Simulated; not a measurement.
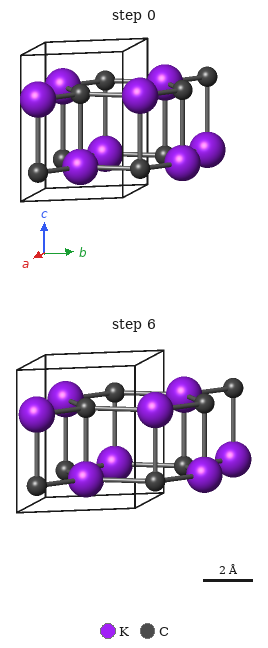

The structure of solid KC (a generated structure, set up in P6_3/mmc) (coarse preliminary run) before (top) and after (bottom) a relaxation, at one scale.

Style: ball-and-stick. Shown: the cell of the calculation, repeated 2 × 2 × 1 with one cell outlined, slightly off an axis.

The calculation used DFT PBE, scalar-relativistic, plane waves, PAW. Set-up: plane-wave cutoff 420 eV; k-point mesh 6 × 6 × 4; occupations gaussian; smearing width 0.1 eV; no spin polarisation; cell and atoms relaxed; force threshold 0.04 eV/Å; at most 70 steps.

Question: Summarise the run.

Answer: No atom moves by more than 0.005 Å relative to the cell. The drawn cell changes as follows: a = b 4.379 → 5.080 Å (+16.0 %), c 6.061 → 5.913 Å (−2.4 %); the volume changes by +31.3 %. Among the contacts that change: C–K 2.528 → 2.933 Å, C–K 3.030 → 2.957 Å. The space group stays P6_3/mmc (No. 194). After 4 accepted moves (6 points after the start) the energy has fallen by 0.682 eV per cell of the calculation. All forces vanish by symmetry, so only the cell relaxes. Pressure: 5.83 GPa at the start and 0.11 GPa at the end. At 2 points the geometry stayed and the basis and grid were re-selected for the new cell (energy shift of 71.4 meV per cell of the calculation at most each time).

Cost: the PBE cell relaxation behind this (4 atoms in its input) needed 20 s (wall time) on one thread of Arm Neoverse V2, with a peak memory of 0.43 GiB. Command: `dft run input.yaml --threads 1 --pin off --max-ram 2048MiB --backend cpu --events-out ev --progress --plain --runs-dir out`. The host was shared, and the program was a development build.
